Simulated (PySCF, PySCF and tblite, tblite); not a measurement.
**C₄H₄N₂: conformers and averaged spectra**

Which conformers does C₄H₄N₂ (`N#CCCC#N`) populate, and what do their averaged NMR parameters look like?

Programs: PySCF 2.14.0 with density-fitted response routines of our own, and tblite 0.8.0. All values are computed, except where a source is named. Atoms count from 0 throughout.

## 1. The molecule as given

10 atoms, charge 0, multiplicity 1; geometry from: MMFF94s geometry.

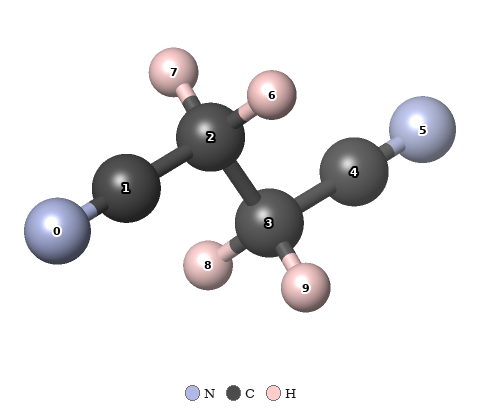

The starting geometry (nitrogen light blue, carbon dark grey, hydrogen pink), atoms numbered.

## 2. GFN2-xTB relaxation, conformer 1

The job: settings as JSON, then the geometry in Å.

```
{"job": {"xc": "GFN2-xTB", "basis": "xTB", "kind": "relax"}, "charge": 0, "multiplicity": 1}
N      2.913000    -0.520900     0.360600
C      1.851300    -0.033000     0.229100
C      0.530600     0.544600     0.085200
C     -0.523100    -0.541000    -0.093900
C     -1.858300     0.035400    -0.234900
N     -2.910400     0.517000    -0.367700
H      0.513600     1.219600    -0.791700
H      0.292100     1.171300     0.960900
H     -0.508900    -1.220100     0.785600
H     -0.291000    -1.168100    -0.955800
```

Launch:

```sh
OMP_NUM_THREADS=1 python ens_run.py task.json out
```

This one command runs the whole study; its stages follow in the order run.

Standard output:

```text
step      E/eV     max force
  0    -445.12370    3.968
  1    -444.60832   13.713
  2    -445.23147    1.351
  3    -445.23688    1.381
  4    -445.24929    0.741
  5    -445.25396    0.382
  6    -445.25771    0.065
  7    -445.25798    0.049
  8    -445.25820    0.011
  9    -445.25820    0.011
 10    -445.25821    0.018
 11    -445.25822    0.019
 12    -445.25823    0.012
 13    -445.25824    0.009
 14    -445.25824    0.012
 15    -445.25825    0.037
 16    -445.25825    0.024
 17    -445.25826    0.007
 18    -445.25826    0.003
```

Relaxing gained 0.135 eV and moved the atoms by 0.03 Å on average (rms).

**GFN2-xTB relaxation, conformer 2**

The job: settings as JSON, then the geometry in Å.

```
{"job": {"xc": "GFN2-xTB", "basis": "xTB", "kind": "relax"}, "charge": 0, "multiplicity": 1}
N     -1.997000     1.849500    -0.022800
C     -1.452100     0.842000    -0.081400
C     -0.734400    -0.454500    -0.103000
C      0.666400    -0.324900     0.448200
C      1.561100     0.363100    -0.468000
N      2.264800     0.895900    -1.227000
H     -0.723000    -0.837000    -1.135000
H     -1.300100    -1.167500     0.502500
H      1.068100    -1.342800     0.634600
H      0.655100     0.180800     1.429400
```

Standard output:

```text
step      E/eV     max force
  0    -445.14252    2.745
  1    -445.01451    8.611
  2    -445.21076    0.626
  3    -445.21581    0.259
  4    -445.22096    0.748
  5    -445.22031    1.007
  6    -445.22495    0.132
  7    -445.22565    0.077
  8    -445.22648    0.093
  9    -445.22670    0.069
 10    -445.22689    0.034
 11    -445.22689    0.034
 12    -445.22697    0.043
 13    -445.22714    0.086
 14    -445.22724    0.022
 15    -445.22730    0.035
 16    -445.22739    0.099
 17    -445.22740    0.130
 18    -445.22751    0.038
 19    -445.22757    0.039
 20    -445.22771    0.073
 21    -445.22784    0.072
 22    -445.22795    0.050
 23    -445.22801    0.028
 24    -445.22808    0.043
 25    -445.22819    0.072
 26    -445.22834    0.085
 27    -445.22844    0.051
 28    -445.22848    0.016
 29    -445.22850    0.015
 30    -445.22852    0.036
 31    -445.22857    0.050
 32    -445.22862    0.045
 33    -445.22866    0.021
 34    -445.22869    0.019
 35    -445.22872    0.036
 36    -445.22876    0.043
 37    -445.22880    0.032
 38    -445.22884    0.020
 39    -445.22889    0.042
 40    -445.22897    0.073
 41    -445.22909    0.098
 42    -445.22923    0.089
 43    -445.22935    0.046
 44    -445.22942    0.032
 45    -445.22947    0.045
 46    -445.22951    0.039
 47    -445.22953    0.017
 48    -445.22954    0.008
 49    -445.22954    0.008
 50    -445.22954    0.007
 51    -445.22954    0.003
```

Gain 0.087 eV; displacement 0.07 Å root mean square.

## 3. DFT optimisation, start 1: PBE0-D3(BJ)/def2-SVP

The job: settings as JSON, then the geometry in Å.

```
{"job": {"kind": "geom", "xc": "PBE0", "basis": "def2-SVP", "d3": "d3bj", "grid": 1, "maxiter": 40}, "charge": 0, "multiplicity": 1}
N      2.869304    -0.504564     0.351580
C      1.840340    -0.023024     0.233515
C      0.528500     0.555679     0.081673
C     -0.526449    -0.553755    -0.085658
C     -1.838730     0.023591    -0.238676
N     -2.868713     0.502735    -0.357742
H      0.532633     1.211599    -0.794102
H      0.306582     1.161205     0.965571
H     -0.530928    -1.209234     0.790461
H     -0.303655    -1.159578    -0.969149
```

Standard output:

```text
step      E/eV     max force
  0     -7178.16505   1.9383
  1     -7178.21196   0.1715
  2     -7178.21258   0.0242
```

It took 8.3 s on 1 thread of Arm Neoverse V2, shared host; peak memory 0.39 GiB.

Relaxing gained 0.048 eV and moved the atoms by 0.02 Å on average (rms).

## 4. DFT optimisation, start 2: PBE0-D3(BJ)/def2-SVP

The job: settings as JSON, then the geometry in Å.

```
{"job": {"kind": "geom", "xc": "PBE0", "basis": "def2-SVP", "d3": "d3bj", "grid": 1, "maxiter": 40}, "charge": 0, "multiplicity": 1}
N     -1.904492     1.850918    -0.098437
C     -1.400745     0.826171    -0.107616
C     -0.755757    -0.464993    -0.090518
C      0.678496    -0.355203     0.458469
C      1.519675     0.390314    -0.447118
N      2.176824     0.966162    -1.182249
H     -0.743823    -0.864687    -1.108893
H     -1.343830    -1.135589     0.542899
H      1.104943    -1.355220     0.580364
H      0.677593     0.146782     1.430570
```

Standard output:

```text
step      E/eV     max force
  0     -7178.12237   1.9552
  1     -7178.17496   0.1524
  2     -7178.17599   0.0357
  3     -7178.17602   0.0086
```

Run time: 11 s. Hardware: 1 thread of Arm Neoverse V2, shared host; peak memory 0.41 GiB.

The energy fell by 0.054 eV, and the atoms moved 0.05 Å (root mean square).

## 5. Shieldings, conformer 1: PBE0/pcSseg-1

The job: settings as JSON, then the geometry in Å.

```
{"job": {"xc": "PBE0", "basis": "pcSseg-1", "kind": "nmr", "pop": true}, "charge": 0, "multiplicity": 1}
N      2.914658    -0.501576     0.357224
C      1.866382    -0.027584     0.236917
C      0.535679     0.545402     0.082402
C     -0.533935    -0.544433    -0.086478
C     -1.864536     0.028514    -0.242001
N     -2.912780     0.502410    -0.363091
H      0.538821     1.217945    -0.789515
H      0.312985     1.167936     0.962938
H     -0.537594    -1.216574     0.785717
H     -0.310796    -1.167386    -0.966639
```

Standard output:

```text
coarse grid: 8952 points
cycle   1  E = -263.8426938682  dE =  7.281e-01  |g| = 5.562e-01  |ddm| = 3.000e+00
cycle   2  E = -263.5004621480  dE =  3.422e-01  |g| = 1.364e+00  |ddm| = 1.576e+00
cycle   3  E = -263.9213721716  dE = -4.209e-01  |g| = 5.899e-02  |ddm| = 1.054e+00
cycle   4  E = -263.9220607902  dE = -6.886e-04  |g| = 2.889e-02  |ddm| = 8.282e-02
cycle   5  E = -263.9222629246  dE = -2.021e-04  |g| = 5.405e-03  |ddm| = 2.471e-02
cycle   6  E = -263.9222695106  dE = -6.586e-06  |g| = 1.171e-03  |ddm| = 4.498e-03
final grid: 88304 points
cycle   7  E = -263.9559588485  dE = -2.010e-05  |g| = 5.612e-03  |ddm| = 2.146e-02
cycle   8  E = -263.9559586514  dE =  1.970e-07  |g| = 5.752e-03  |ddm| = 8.595e-03
cycle   9  E = -263.9559666265  dE = -7.975e-06  |g| = 8.176e-04  |ddm| = 4.105e-03
cycle  10  E = -263.9559667413  dE = -1.148e-07  |g| = 4.098e-04  |ddm| = 8.333e-04
cycle  11  E = -263.9559667765  dE = -3.520e-08  |g| = 5.234e-05  |ddm| = 2.658e-04
cycle  12  E = -263.9559667771  dE = -6.338e-10  |g| = 9.876e-06  |ddm| = 3.888e-05
converged SCF energy = -263.9559667771

GIAO shielding tensors (ppm)
atom      isotropic    diamagn.    paramagn.     s11        s22        s33       span
  0 N      -45.462     338.492    -383.954   -221.089   -214.963    299.667    520.756
  1 C       63.006     259.254    -196.248    -54.382    -50.294    293.696    348.078
  2 C      168.578     247.934     -79.356    154.004    167.801    183.929     29.925
  3 C      168.577     247.936     -79.359    154.001    167.800    183.929     29.928
  4 C       63.004     259.255    -196.251    -54.386    -50.299    293.696    348.082
  5 N      -45.467     338.493    -383.960   -221.100   -214.968    299.667    520.767
  6 H       28.919      28.139       0.780     24.192     28.404     34.160      9.968
  7 H       28.921      28.145       0.775     24.195     28.402     34.164      9.970
  8 H       28.919      28.148       0.771     24.193     28.403     34.161      9.968
  9 H       28.920      28.141       0.779     24.194     28.404     34.163      9.969
```

Run time: 6.3 s. Hardware: 1 thread of Arm Neoverse V2, shared host; peak memory 0.64 GiB.

Key values: HOMO -9.88 eV, LUMO -0.10 eV; dipole 0.00 D.

## 6. Single-point energy, conformer 1: PBE0/def2-TZVP

The job, as its differences from that of step 5:

```diff
@@ -1,2 +1,2 @@
-{"job": {"xc": "PBE0", "basis": "pcSseg-1", "kind": "nmr", "pop": true}, "charge": 0, "multiplicity": 1}
+{"job": {"xc": "PBE0", "basis": "def2-TZVP", "kind": "sp"}, "charge": 0, "multiplicity": 1}
 N      2.914658    -0.501576     0.357224
```

Standard output:

```text
coarse grid: 8952 points
cycle   1  E = -264.0132515868  dE =  7.213e-01  |g| = 5.697e-01  |ddm| = 2.596e+00
cycle   2  E = -263.6651568428  dE =  3.481e-01  |g| = 1.380e+00  |ddm| = 2.486e+00
cycle   3  E = -264.0935787630  dE = -4.284e-01  |g| = 6.683e-02  |ddm| = 1.771e+00
cycle   4  E = -264.0944434793  dE = -8.647e-04  |g| = 3.337e-02  |ddm| = 1.519e-01
cycle   5  E = -264.0947100002  dE = -2.665e-04  |g| = 5.700e-03  |ddm| = 2.552e-02
cycle   6  E = -264.0947172457  dE = -7.245e-06  |g| = 1.463e-03  |ddm| = 4.605e-03
final grid: 88304 points
cycle   7  E = -264.0817041202  dE = -4.434e-05  |g| = 6.104e-03  |ddm| = 8.087e-02
cycle   8  E = -264.0817038133  dE =  3.069e-07  |g| = 6.122e-03  |ddm| = 1.322e-02
cycle   9  E = -264.0817126098  dE = -8.797e-06  |g| = 5.444e-04  |ddm| = 5.092e-03
cycle  10  E = -264.0817126647  dE = -5.483e-08  |g| = 2.608e-04  |ddm| = 8.589e-04
cycle  11  E = -264.0817126725  dE = -7.837e-09  |g| = 1.764e-04  |ddm| = 3.820e-04
cycle  12  E = -264.0817126792  dE = -6.703e-09  |g| = 1.404e-05  |ddm| = 1.157e-04
cycle  13  E = -264.0817126792  dE = -2.603e-11  |g| = 9.176e-06  |ddm| = 1.532e-05
converged SCF energy = -264.0817126792
```

Wall time 6 s (1 thread of Arm Neoverse V2, shared host); peak memory 0.83 GiB.

In short: HOMO -9.83 eV, LUMO -0.17 eV; dipole 0.00 D.

## 7. Shieldings, conformer 2: PBE0/pcSseg-1

The job: settings as JSON, then the geometry in Å.

```
{"job": {"xc": "PBE0", "basis": "pcSseg-1", "kind": "nmr", "pop": false}, "charge": 0, "multiplicity": 1}
N     -1.979225     1.862953    -0.126915
C     -1.443581     0.838094    -0.113305
C     -0.759795    -0.449232    -0.077715
C      0.683709    -0.355211     0.437320
C      1.564285     0.395308    -0.449865
N      2.256172     0.984531    -1.165093
H     -0.778790    -0.887294    -1.088001
H     -1.331189    -1.125494     0.577099
H      1.091837    -1.371744     0.549913
H      0.705461     0.112744     1.434034
```

Standard output:

```text
coarse grid: 8952 points
cycle   1  E = -263.8373737851  dE =  7.312e-01  |g| = 5.658e-01  |ddm| = 2.943e+00
cycle   2  E = -263.4735208408  dE =  3.639e-01  |g| = 1.402e+00  |ddm| = 1.542e+00
cycle   3  E = -263.9196203941  dE = -4.461e-01  |g| = 6.521e-02  |ddm| = 1.034e+00
cycle   4  E = -263.9205378983  dE = -9.175e-04  |g| = 3.060e-02  |ddm| = 9.711e-02
cycle   5  E = -263.9207657171  dE = -2.278e-04  |g| = 4.165e-03  |ddm| = 2.584e-02
cycle   6  E = -263.9207691310  dE = -3.414e-06  |g| = 1.644e-03  |ddm| = 3.938e-03
final grid: 88304 points
cycle   7  E = -263.9543873708  dE = -1.966e-05  |g| = 6.183e-03  |ddm| = 2.187e-02
cycle   8  E = -263.9543862186  dE =  1.152e-06  |g| = 6.616e-03  |ddm| = 9.327e-03
cycle   9  E = -263.9543966411  dE = -1.042e-05  |g| = 1.309e-03  |ddm| = 4.747e-03
cycle  10  E = -263.9543969789  dE = -3.379e-07  |g| = 3.930e-04  |ddm| = 1.051e-03
cycle  11  E = -263.9543970117  dE = -3.278e-08  |g| = 5.135e-05  |ddm| = 2.511e-04
cycle  12  E = -263.9543970123  dE = -6.253e-10  |g| = 1.176e-05  |ddm| = 5.254e-05
converged SCF energy = -263.9543970123

GIAO shielding tensors (ppm)
atom      isotropic    diamagn.    paramagn.     s11        s22        s33       span
  0 N      -47.121     338.700    -385.820   -226.178   -216.658    301.474    527.652
  1 C       63.050     260.378    -197.329    -54.225    -48.600    291.974    346.198
  2 C      168.155     247.630     -79.475    157.364    169.084    178.017     20.653
  3 C      168.154     247.627     -79.473    157.368    169.072    178.024     20.656
  4 C       63.052     260.372    -197.320    -54.217    -48.607    291.980    346.197
  5 N      -47.118     338.698    -385.816   -226.195   -216.626    301.466    527.660
  6 H       28.908      28.151       0.757     24.650     27.606     34.467      9.817
  7 H       29.115      27.648       1.467     23.958     27.713     35.675     11.717
  8 H       29.116      27.643       1.473     23.958     27.714     35.676     11.719
  9 H       28.905      28.163       0.743     24.649     27.607     34.460      9.810
```

Wall time 5.5 s (1 thread of Arm Neoverse V2, shared host); peak memory 0.65 GiB.

This run: HOMO -9.75 eV, LUMO -0.16 eV; dipole 5.70 D.

[end of part 1 of 2]
